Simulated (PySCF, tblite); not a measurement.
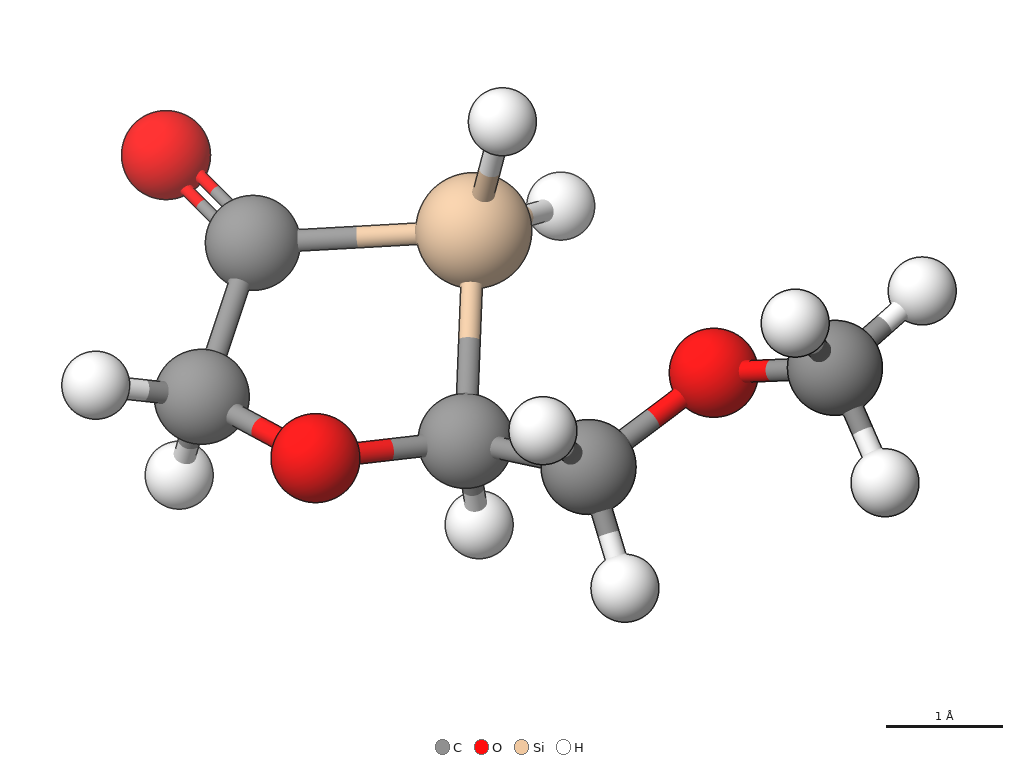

Ball-and-stick drawing of a structure. Double and triple bonds are drawn as two and three sticks.

The computed structure is the end point of a GFN2-xTB optimisation. A GFN2-xTB frequency run at this geometry shows a minimum.

Description:

It has 19 atoms: 5 carbon, 10 hydrogen, 3 oxygen and 1 silicon (C₅H₁₀O₃Si). As SMILES it reads `COC[C@H]1OCC(=O)[SiH2]1`. Independent rings (smallest set): 1 of 5 members. Among its groups: ether, Si–H bond. This geometry has C1 symmetry. Coordination, clear cases only: 4 C tetrahedral; 2 O bent; 1 C trigonal planar.

More results for the same structure follow; atom numbers are the same in all pictures, views and colours differ.

**Quadrupole coupling**

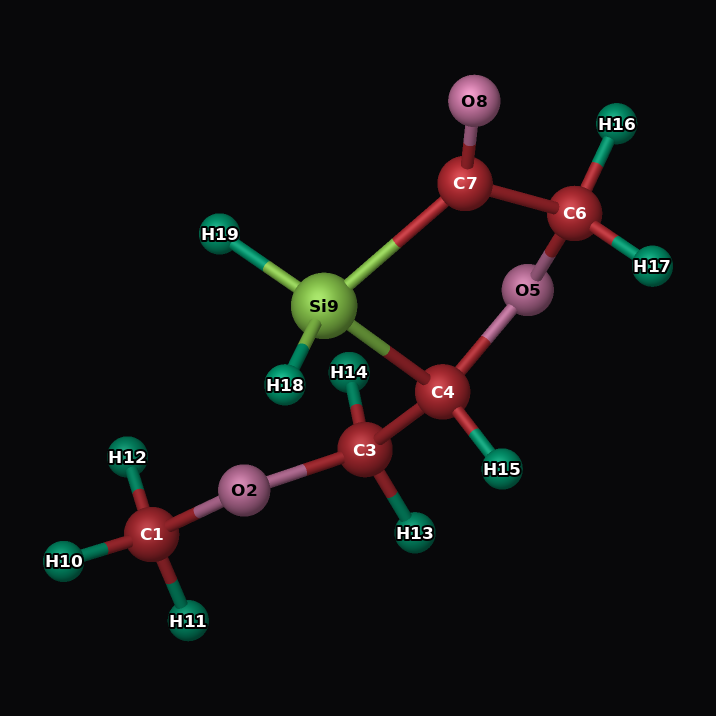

A GFN2-xTB frequency run at this geometry shows a minimum. Electric field gradients from the ground-state density, PBE0/pcSseg-1 (PySCF 2.14.0), non-relativistic apart from any core potentials.

Give the largest field-gradient component, the quadrupole coupling constant and the asymmetry for 17O at O2 (Q = −25.6 mb), 17O at O5 (Q = −25.6 mb), 17O at O8 (Q = −25.6 mb), 2H at H10 (Q = 2.86 mb), 2H at H11 (Q = 2.86 mb), 2H at H12 (Q = 2.86 mb), 2H at H13 (Q = 2.86 mb).

```tsv
atom	V_zz (a.u.)	e²qQ/h (MHz)	η
O2	−2.056	12.37	0.90
O5	−2.057	12.37	0.91
O8	−2.056	12.37	0.57
H10	0.307	0.206	0.07
H11	0.291	0.196	0.08
H12	0.290	0.195	0.08
H13	0.285	0.192	0.06
```

**NMR shielding**

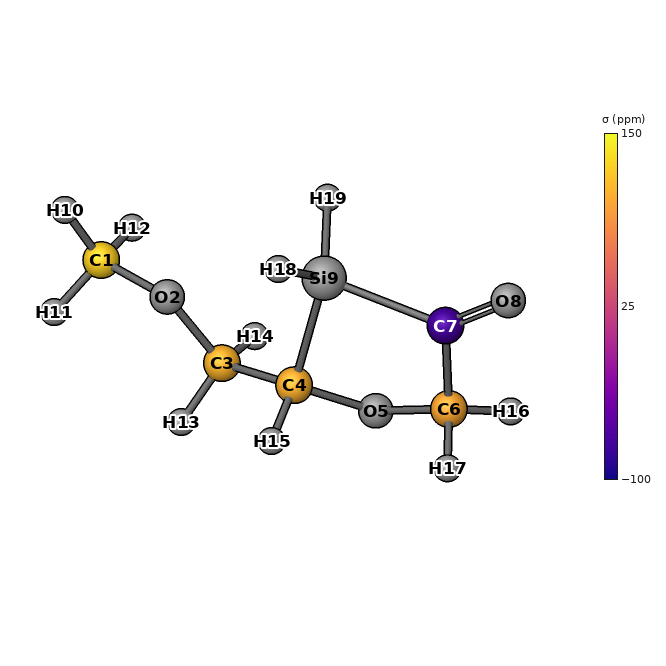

Atoms are coloured by their isotropic NMR shieldings (C only, the others grey). A GFN2-xTB frequency run at this geometry shows a minimum. Method: GIAO PBE0/pcSseg-1 NMR shielding, non-relativistic, gas phase (PySCF 2.14.0).

Which C atom is the most shielded (lowest chemical shift)?

Answer. C1 (126.4 ppm).

Which C atom is the least shielded (highest chemical shift)?

Answer. C7 (−71.1 ppm).

How wide is the range of C shifts?

Answer. 197.5 ppm.

Give the isotropic NMR shieldings of the C atoms atom by atom.

| atom | σ (ppm) |
| --- | --- |
| C1 | 126.4 |
| C3 | 109.5 |
| C4 | 107.7 |
| C6 | 101.2 |
| C7 | −71.1 |

**Electronic properties**

A GFN2-xTB frequency run at this geometry shows a minimum. Properties computed with PBE0/pcSseg-1, gas phase (PySCF 2.14.0).

Give the dipole moment at this level.

Answer. 3.70 D.

Give the HOMO energy (Kohn–Sham orbital) at this level.

Answer. −6.27 eV.

Give the HOMO–LUMO gap at this level.

Answer. 5.11 eV.

The geometry is semi-empirical. Around Si such bond lengths and angles can be off by a tenth of an ångström or more and by several degrees, and values that hang on the shape move with them.

Wall times with 19 atoms in the input: PBE0/pcSseg-1 NMR shielding in PySCF, 75 s, on one thread of Arm Neoverse N1. The hosts were shared, so the times are rough.
